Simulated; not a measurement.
**BrClH$_{4}$N$_{2}$Si: density, localisation and related maps**

```yaml
atoms:
  - { symbol: Br, position_ang: [-1.2865, 2.0555, 1.9881] }
  - { symbol: Cl, position_ang: [-0.8043, 2.4673, -1.4770] }
  - { symbol: N, position_ang: [-2.5223, -0.6187, -1.4470] }
  - { symbol: N, position_ang: [-2.1899, -0.0270, -0.2243] }
  - { symbol: Si, position_ang: [-2.0729, 1.6695, -0.0423] }
  - { symbol: H, position_ang: [-3.5057, -0.4667, -1.6639] }
  - { symbol: H, position_ang: [-1.9562, -0.2412, -2.2074] }
  - { symbol: H, position_ang: [-1.7342, -0.6620, 0.4230] }
  - { symbol: H, position_ang: [-3.3636, 2.3713, -0.2323] }
```

Geometry: PBE0-D3(BJ)/def2-SVP.

Computed with isolated molecule in a Gaussian basis; Kohn-Sham density functional theory, functional PBE0.

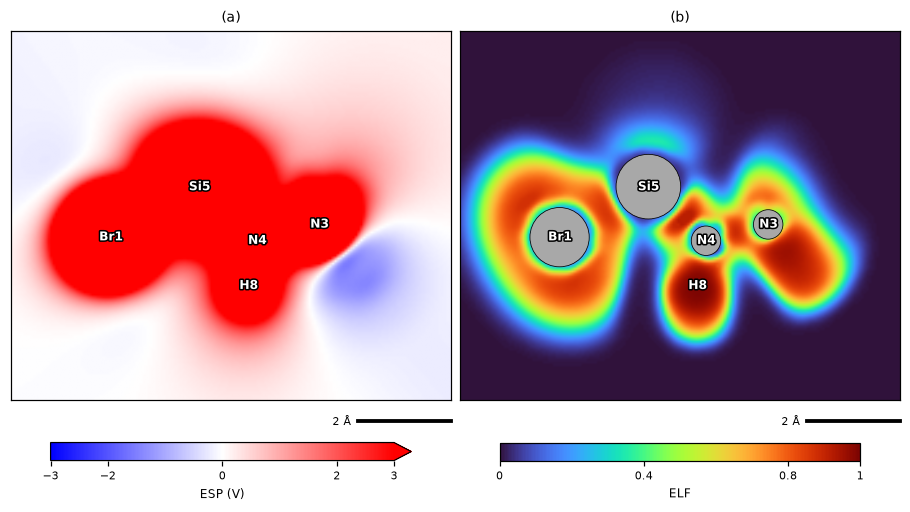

Figure 1. (a) electrostatic potential; (b) ELF on the plane of atoms Br1, Si5 and N4. Grey discs cover the atomic cores in the ELF map.

Describe what can be read from this map.

Answer.
- The section cuts through Br, N, Si and H sites.
- N–N (1.40 Å): the ELF peaks at about 0.90 between the atoms: a shared electron pair.
- Si–N (1.71 Å): the ELF peaks at about 0.90 between the atoms, as expected for a shared but strongly polarised pair.
- Si–Br (2.21 Å): the ELF peaks at about 0.85 between the atoms, as expected for a polar covalent bond.
- N–H (1.01 Å): the ELF climbs to about 1 towards the hydrogen, as it does in any bond to H (a covalent bond by its length).
- The ELF also peaks beside Br1 and N3, away from the bonds: lone-pair regions.
- In this plane, outside the dense part of the molecule, the potential is most negative (−1.4 V) near N3.

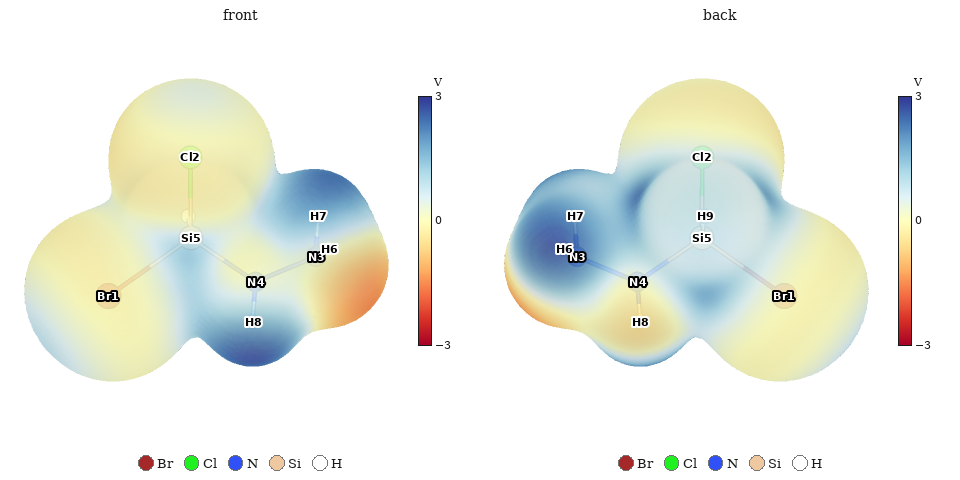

Figure 2. The electrostatic potential painted on the density surface at 0.004 e/bohr³, seen from the front and from behind; red is negative and blue positive.

Which sites attract a positive test charge, and which a negative one?

Answer. A positive charge is drawn to the negative regions and a negative charge to the positive ones. The most negative region (about −1.4 V) lies over N3, the most positive (about +2.7 V) over H6 and H8. Br1 shows a σ-hole: about +0.9 V at the tip opposite its bond, against about −0.1 V on its flanks. Cl2 shows a σ-hole: about +0.5 V at the tip opposite its bond, against about −0.1 V on its flanks. N3 is a likely acceptor of a hydrogen bond.

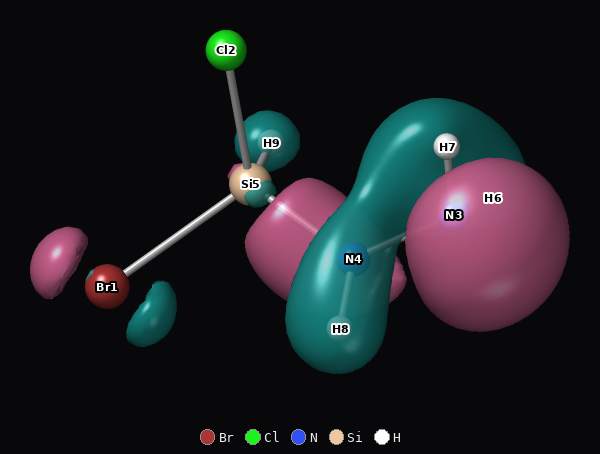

Figure 3. The HOMO at ±0.1 Å⁻³ᐟ² (teal and pink are the two phases), seen at a tilt.

What is the character of this orbital?

Answer. By Hirshfeld shares it lies mainly on N3 (about 60 %) and N4 (about 15 %). Its energy is −7.79 eV.

The run behind this (9 atoms in its input) took 27 s of wall time on 2 threads of Intel Xeon at 2.5 GHz (Skylake/Cascade Lake). Launch command: `dft run input.yaml --threads 2 --pin off --max-ram 4350MiB --events-out events.jsonl --progress --plain --runs-dir runs`. The host was shared, and the program was a development build.
